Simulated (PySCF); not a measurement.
```xyz
14
charge -1, multiplicity 1
C     3.0818   -0.3704   -0.0053
C     2.2946    0.5462   -0.5688
C     0.8571    0.5936   -0.4820
P     0.0497    1.8973   -1.3283
P    -1.9237    1.4423   -0.8385
C    -1.6429    0.0238    0.1337
C    -2.8319   -0.6987    0.7189
P    -0.0482   -0.5994    0.4367
H     2.6620   -1.1740    0.5793
H     4.1563   -0.3477   -0.1076
H     2.7416    1.3446   -1.1543
H    -2.6541   -0.9491    1.7662
H    -3.0186   -1.6303    0.1796
H    -3.7244   -0.0785    0.6483
```

What structure does this define?

Formula C₅H₆P₃⁻. As SMILES it reads `C=Cc1ppc(C)[p-]1`. Independent rings (smallest set): 1 of 5 members, 1 of them aromatic. Among its groups: alkene. The point group is C1. Coordination: 4 C trigonal planar; 3 P bent; 1 C tetrahedral.

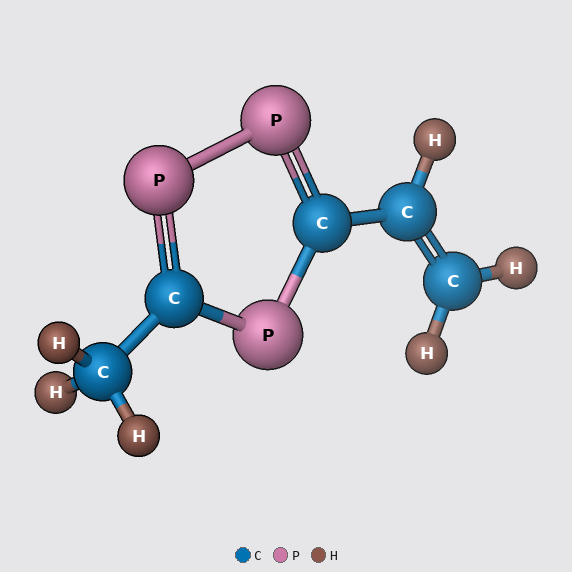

Figure drawn from computed geometries.

Time and hardware: the TDDFT B3LYP/def2-SVPD run behind this (14 atoms in its input) took 1.9 min of wall time on one thread (processor not recorded).
